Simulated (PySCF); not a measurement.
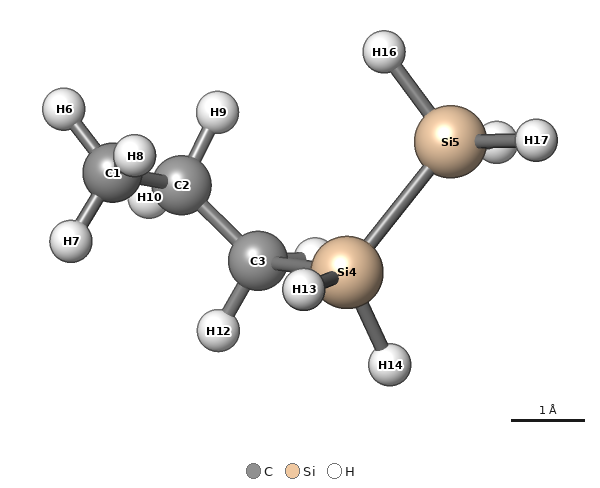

*The structure as given in the input (ball-and-stick view, seen at a tilt; atoms are numbered from 1 in the order of the input).*

Bond lengths as drawn: C–C 1.48 to 1.49 Å, C–H 1.07 to 1.15 Å, C–Si 1.93 Å, H–Si 1.46 to 1.58 Å and Si–Si 2.35 Å.

## Run report: C3H12Si2, NMR shielding calculation

System: C3H12Si2.
Method: GIAO PBE0/pcSseg-1 NMR shielding, non-relativistic, gas phase (PySCF 2.14.0).

The geometry comes from this level: GFN2-xTB, MD frame at 625 fs, 600 K. It belongs to a series of runs on one base structure; here: MD frame at 625 fs, 600 K. Figures and captions count atoms from 1; the log counts them from 0 in places.

**Input**
```
{"job": {"kind": "nmr", "xc": "PBE0", "basis": "pcSseg-1", "pop": false}, "charge": 0, "multiplicity": 1}
C      1.393000     0.967100     0.437700
C      0.384700     0.529200     1.426700
C     -0.642900    -0.460900     0.983500
Si    -1.791500    -0.277500    -0.558500
Si    -3.282600     1.361000     0.232500
H      2.037000     1.770700     0.907000
H      1.995800     0.093100     0.060800
H      1.134100     1.428000    -0.491800
H     -0.139900     1.465800     1.798900
H      0.788200     0.140700     2.362600
H     -1.474800    -0.635000     1.752200
H     -0.087900    -1.452600     1.029400
H     -1.123600    -0.192800    -1.853600
H     -2.385100    -1.649800    -0.364300
H     -3.992700     1.007700     1.600600
H     -2.389300     2.569500     0.602900
H     -4.418800     1.589100    -0.720000
```

The first line tells a small driver script what to run in PySCF; the rest is the geometry in Å.

Run as:
```bash
OMP_NUM_THREADS=1 python <driver script> task.json out
```

**Log**
```
coarse grid: 13952 points
cycle   1  E = -699.9836032464  dE = -6.947e-02  |g| = 3.743e-01  |ddm| = 3.418e+00
cycle   2  E = -699.9613864093  dE =  2.222e-02  |g| = 4.723e-01  |ddm| = 8.014e-01
cycle   3  E = -700.0223277997  dE = -6.094e-02  |g| = 3.546e-02  |ddm| = 4.771e-01
cycle   4  E = -700.0225834704  dE = -2.557e-04  |g| = 1.594e-02  |ddm| = 4.815e-02
cycle   5  E = -700.0226447764  dE = -6.131e-05  |g| = 4.001e-03  |ddm| = 1.588e-02
cycle   6  E = -700.0226484410  dE = -3.665e-06  |g| = 6.884e-04  |ddm| = 4.095e-03
final grid: 121944 points
cycle   7  E = -700.0505927042  dE = -1.889e-05  |g| = 6.299e-03  |ddm| = 2.068e-02
cycle   8  E = -700.0505860322  dE =  6.672e-06  |g| = 8.032e-03  |ddm| = 1.246e-02
cycle   9  E = -700.0506029642  dE = -1.693e-05  |g| = 4.125e-04  |ddm| = 7.129e-03
cycle  10  E = -700.0506029953  dE = -3.114e-08  |g| = 1.695e-04  |ddm| = 5.461e-04
cycle  11  E = -700.0506030026  dE = -7.279e-09  |g| = 2.835e-05  |ddm| = 1.597e-04
cycle  12  E = -700.0506030028  dE = -1.698e-10  |g| = 7.758e-06  |ddm| = 4.227e-05
```

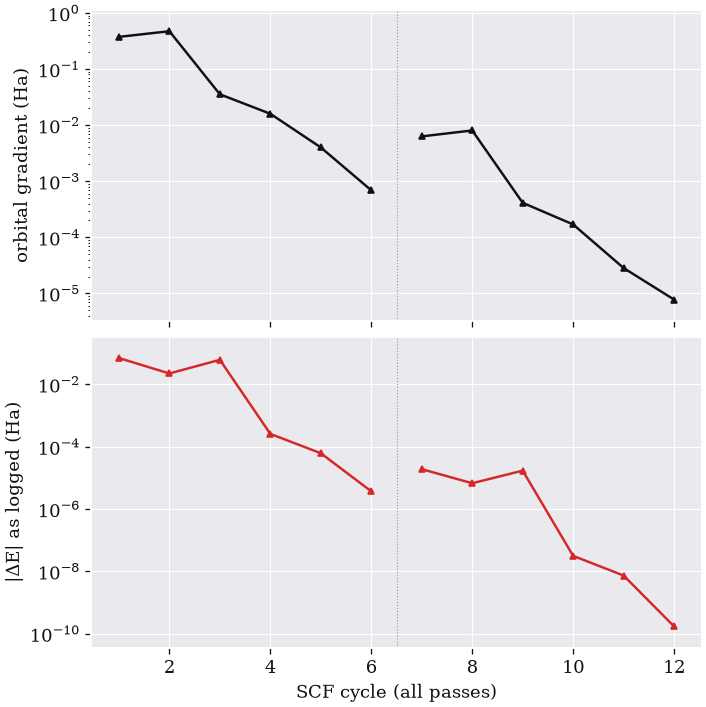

*Convergence of the self-consistent field: orbital gradient and size of the energy change against the SCF cycle. The dotted line marks the change from a coarse to the final integration grid.*

The first 6 cycles use a coarse grid, the final grid takes over at cycle 7, and the field converges after 12 cycles in all.

```
converged SCF energy = -700.0506030028

GIAO shielding tensors (ppm)
atom      isotropic    diamagn.    paramagn.     s11        s22        s33       span
  0 C      170.467     246.977     -76.510    155.408    162.474    193.520     38.112
  1 C      165.746     244.786     -79.040    155.634    165.268    176.337     20.704
  2 C      159.004     252.538     -93.534    144.139    161.521    171.352     27.213
  3 Si     429.708     880.624    -450.915    403.704    429.211    456.210     52.505
  4 Si     450.087     879.020    -428.933    405.727    437.931    506.603    100.875
  5 H       29.392      27.616       1.776     24.487     26.661     37.029     12.543
  6 H       29.978      29.635       0.343     26.137     27.320     36.477     10.340
  7 H       30.894      32.141      -1.246     27.046     29.930     35.706      8.660
  8 H       29.045      30.482      -1.437     24.186     28.702     34.248     10.061
  9 H       29.709      30.186      -0.477     23.744     28.705     36.677     12.933
 10 H       29.365      31.779      -2.414     24.987     29.070     34.038      9.050
 11 H       28.877      31.831      -2.954     23.137     28.764     34.730     11.593
 12 H       27.647      29.507      -1.859     24.004     26.041     32.896      8.892
 13 H       27.275      29.307      -2.032     23.701     25.630     32.496      8.795
 14 H       26.580      27.390      -0.810     23.640     24.891     31.208      7.568
 15 H       26.587      28.152      -1.565     22.952     26.198     30.611      7.659
 16 H       27.403      27.254       0.149     23.950     24.948     33.311      9.361
```

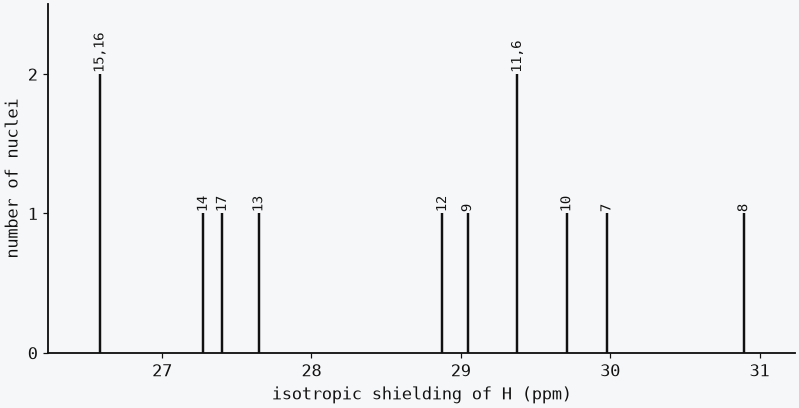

*Isotropic shieldings of the hydrogen nuclei in this fixed geometry, labelled by atom number; shielding grows to the right, so chemical shift grows to the left.*

The least shielded is H15 (26.6 ppm), the most shielded H8 (30.9 ppm).

**Key numbers**

| quantity | value |
| --- | --- |
| outcome | converged |
| total energy | −700.050603 hartree |
| HOMO | −7.91 eV |
| LUMO | −0.26 eV |
| dipole moment | 0.55 D |
| isotropic shielding, C | 159.0 to 170.5 ppm |
| isotropic shielding, Si | 429.7 to 450.1 ppm |
| isotropic shielding, H | 26.6 to 30.9 ppm |
| hardware | 1 CPU thread, shared host |
| wall time | 46 s |
| peak memory | 0.76 GiB |

Hardware used: one thread of Intel Xeon at 2.5 GHz. The machine was shared with other jobs.
